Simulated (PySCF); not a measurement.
**SiCl (doublet): density, localisation and related maps**

```yaml
atoms:
  - { symbol: Si, position_ang: [0.0000, 0.0000, -1.1616] }
  - { symbol: Cl, position_ang: [0.0000, 0.0000, 0.9294] }
```

Level of theory: PySCF, PBE0/6-311G(d,p), non-relativistic, at a bond length of 2.091 Å.

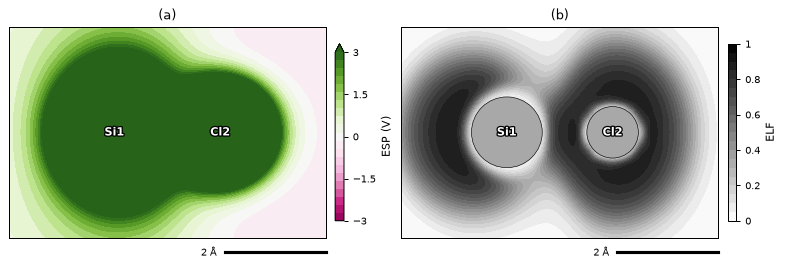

Figure 1. (a) molecular electrostatic potential; (b) electron localisation function on a plane that holds the molecular axis. Grey discs cover the atomic cores in the ELF map.

> What does the map show?

- Atoms in the plane: Si and Cl.
- Si–Cl (2.09 Å): the ELF peaks at about 0.85 between the atoms, as expected for a shared but strongly polarised pair.
- The ELF also peaks beside Cl2 and Si1, away from the bonds: non-bonding electrons, paired or unpaired.
- In this plane, outside the dense part of the molecule, the potential is most negative (−0.3 V) near Cl2.

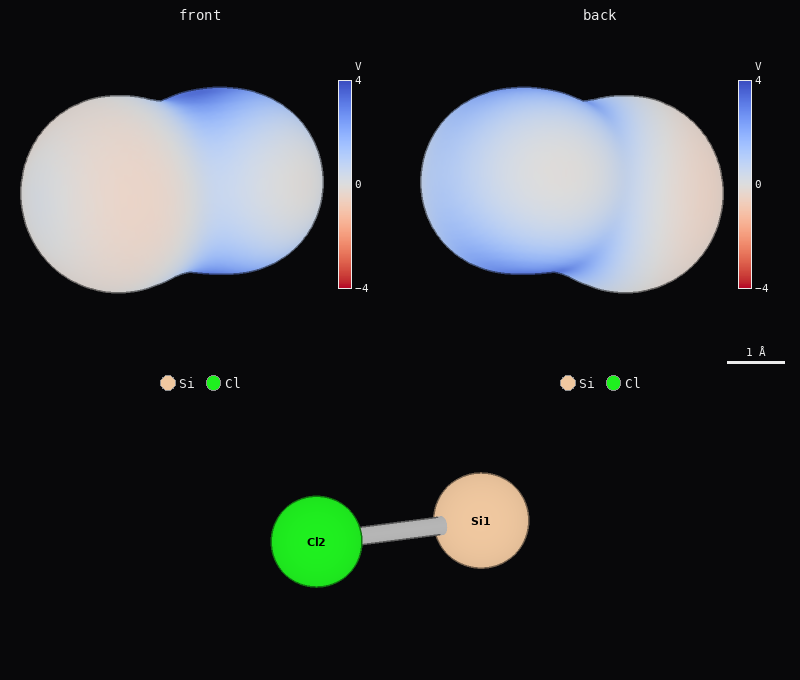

Figure 2. The electrostatic potential painted on the density surface at 0.004 e/bohr³, seen from the front and from behind; the colour scale runs from red (negative) to blue (positive). The bare structure is drawn below in the same view.

> Which sites attract a positive test charge, and which a negative one?

A positive charge is drawn to the negative regions and a negative charge to the positive ones. The most negative region (about −0.4 V) lies over Cl2, the most positive (about +3.2 V) over Si1.
